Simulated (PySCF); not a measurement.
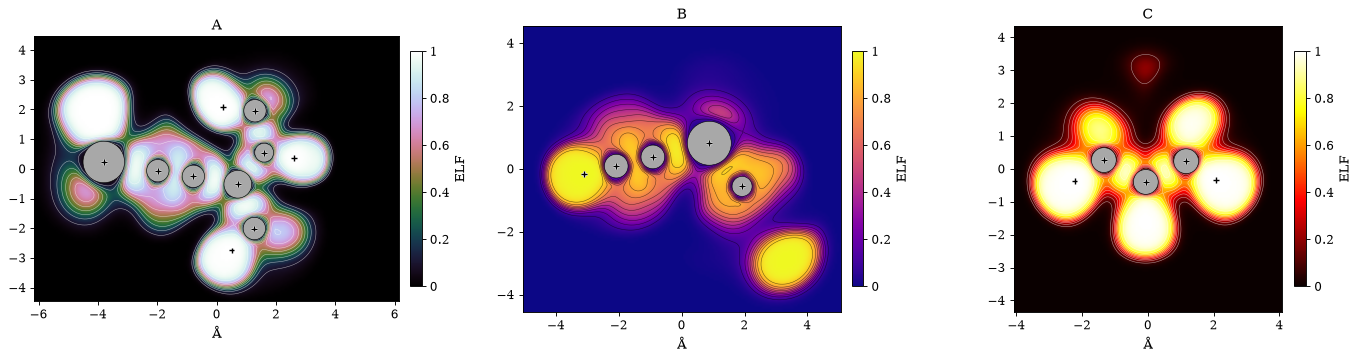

The ELF of 3 systems, each on a plane through atoms (crosses mark nuclei in the plane; grey discs cover the cores).

Level of theory: PBE0/pcSseg-1, SCF density, gas phase, non-relativistic in PySCF.

System 1: C$_{5}$H$_{11}$Al, the plane of atoms C1, C2 and C3. Geometry: PBE0-D3(BJ)/def2-SVP.

| atom | x (Å) | y (Å) | z (Å) |
| --- | --- | --- | --- |
| C | 1.9018 | 0.8039 | 0.1973 |
| C | 1.6407 | -0.3628 | 0.8849 |
| C | 1.5700 | -1.6745 | 0.2983 |
| Al | 0.1603 | -0.5271 | -0.7015 |
| C | -1.6344 | -0.2087 | 0.0407 |
| C | -2.2179 | 1.1754 | -0.2510 |
| H | 2.4546 | 0.7948 | -0.7477 |
| H | 1.7668 | 1.7724 | 0.6827 |
| H | 1.1715 | -0.2478 | 1.8722 |
| H | 2.3014 | -1.9169 | -0.4829 |
| H | 1.3262 | -2.5055 | 0.9643 |
| H | 0.5731 | -0.3659 | -2.2262 |
| H | -2.3096 | -0.9891 | -0.3578 |
| H | -1.6061 | -0.3891 | 1.1307 |
| H | -2.2634 | 1.3820 | -1.3331 |
| H | -3.2427 | 1.2934 | 0.1404 |
| H | -1.6086 | 1.9775 | 0.1976 |

System 2: C$_{2}$H$_{7}$NSSi$_{2}$, the plane of atoms C2, Si3 and N5. Geometry: GFN2-xTB.

| atom | x (Å) | y (Å) | z (Å) |
| --- | --- | --- | --- |
| C | 2.9115 | -0.4574 | 0.9344 |
| C | 1.8999 | 0.0991 | 0.5995 |
| Si | 0.3577 | 0.9468 | 0.0351 |
| S | 0.9883 | 2.2608 | -1.5617 |
| N | -0.8219 | -0.1283 | -0.6178 |
| Si | -1.7848 | -1.2738 | 0.2652 |
| H | 3.7966 | -0.9417 | 1.2339 |
| H | -0.2416 | 1.7340 | 1.1054 |
| H | -0.2265 | 2.7008 | -1.8566 |
| H | -0.7689 | -0.2794 | -1.6128 |
| H | -2.5877 | -0.5045 | 1.2146 |
| H | -2.6019 | -1.9424 | -0.7445 |
| H | -0.9251 | -2.2134 | 0.9876 |

System 3: C$_{4}$H$_{10}$BNSi (SMILES CNB(C)C#C[SiH3]), the plane of atoms C1, N2 and B3. Geometry: GFN2-xTB.

```xyz
17

C    -1.7310    1.7102    0.3986
N    -1.8777    0.2899    0.1861
B    -0.8768   -0.6671    0.1190
C    -1.2575   -2.1897   -0.1507
C     0.5769   -0.2518    0.2892
C     1.7419    0.0574    0.4240
Si    3.5116    0.5328    0.6208
H    -2.2887    2.0322    1.2831
H    -0.6773    1.9398    0.5439
H    -2.1001    2.2744   -0.4634
H    -2.8423    0.0139    0.0681
H    -0.4299   -2.8684    0.0378
H    -1.5543   -2.3277   -1.1898
H    -2.0971   -2.5117    0.4630
H     3.5757    1.8918    1.1728
H     4.1568    0.4992   -0.6961
H     4.1629   -0.4129    1.5331
```

> Match each panel to its system.

Panel A is system 3, C$_{4}$H$_{10}$BNSi: the plane holds C, N, B, Si and H. C–C (1.21 Å): the ELF peaks at about 0.85 between the atoms: a multiple bond. Panel B is system 2, C$_{2}$H$_{7}$NSSi$_{2}$: the plane holds C, Si, N and H. C–C (1.20 Å): the ELF peaks at about 0.85 between the atoms: a short, multiple covalent bond. Panel C is system 1, C$_{5}$H$_{11}$Al: the plane holds C and H. C–C (1.38 Å): the ELF peaks at about 0.95 between the atoms; localised, covalent bonding.

Time and hardware: 3 timed runs behind this (PBE0/pcSseg-1 NMR shielding; inputs of 13 to 17 atoms) took 83 s to 1.9 min of wall time each, on one thread of Intel Xeon at 2.5 GHz. The hosts were shared with other jobs.
